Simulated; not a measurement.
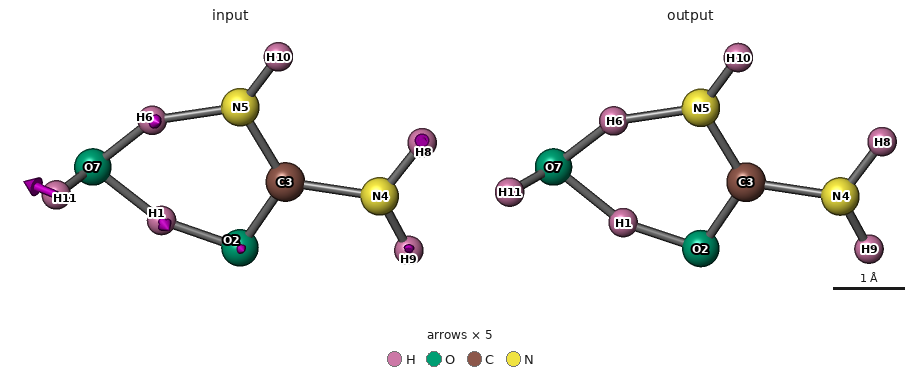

The structure of CH6N2O2 before (left) and after (right) a saddle-point search, at one scale. The purple arrows give the displacements, 5 times their true length.

Style: ball-and-stick. Shown at a tilt.

The reaction that was planned forms N5–H6, H1–O7 and breaks H1–O2, H6–O7 (atoms numbered from 1 in input order).

Level of theory: RKS PBE0-D4/def2-TZVP.

Input
```yaml
crystal:
  periodic: [false, false, false]
  atoms:
    - {symbol: H, position_ang: [-1.094806, 0.355203, -1.027942]}
    - {symbol: O, position_ang: [-1.063208, -0.592901, -0.334154]}
    - {symbol: C, position_ang: [0.051081, -0.476415, 0.296875]}
    - {symbol: N, position_ang: [0.338587, -1.458911, 1.191052]}
    - {symbol: N, position_ang: [0.827006, 0.561386, 0.078197]}
    - {symbol: H, position_ang: [0.203562, 1.264350, -0.828904]}
    - {symbol: O, position_ang: [-0.725514, 1.430478, -1.548257]}
    - {symbol: H, position_ang: [1.268111, -1.548632, 1.572116]}
    - {symbol: H, position_ang: [-0.244886, -2.283307, 1.166693]}
    - {symbol: H, position_ang: [1.697856, 0.616815, 0.590259]}
    - {symbol: H, position_ang: [-1.257786, 2.132035, -1.155835]}
basis:
  gaussian: {orbitals: def2-TZVP}
hamiltonian: {xc: pbe0, dispersion: d4}
saddle:
  f_tol: 0.01
  max_steps: 50
  order_check: false
  mode_guess:
    - [0.0089, 0.5280, -0.2983]
    - [-0.0107, -0.1098, 0.0718]
    - [-0.1154, -0.0629, -0.0295]
    - [0.0494, 0.0223, 0.0149]
    - [-0.0863, 0.0341, -0.0803]
    - [0.4366, -0.2923, 0.4277]
    - [-0.2212, -0.1861, -0.0048]
    - [0.0431, 0.0016, 0.0120]
    - [0.0250, 0.0301, 0.0085]
    - [-0.0630, 0.0940, -0.1066]
    - [-0.0664, -0.0590, -0.0154]
```

What changed between the two?

The search converged after 16 steps with a largest force component of 0.0034 eV/Å and a curvature of −9.27 eV/Å² along the mode that it followed. The largest move after the best rigid fit is that of H11, 0.12 Å. By element the largest moves are H 0.12 Å, O 0.02 Å, C 0.01 Å, N 0.01 Å. Near-neighbour distances that change, for instance: H1–O7 1.250 → 1.275 Å, N5–H6 1.306 → 1.287 Å, H1–O2 1.175 → 1.158 Å, H6–O7 1.187 → 1.203 Å. Among the angles between lasting bonds that change: H1–O7–H11 107.1° → 111.7°, H6–O7–H11 106.7° → 110.9°. The run took about 6 core-minutes on a shared host.
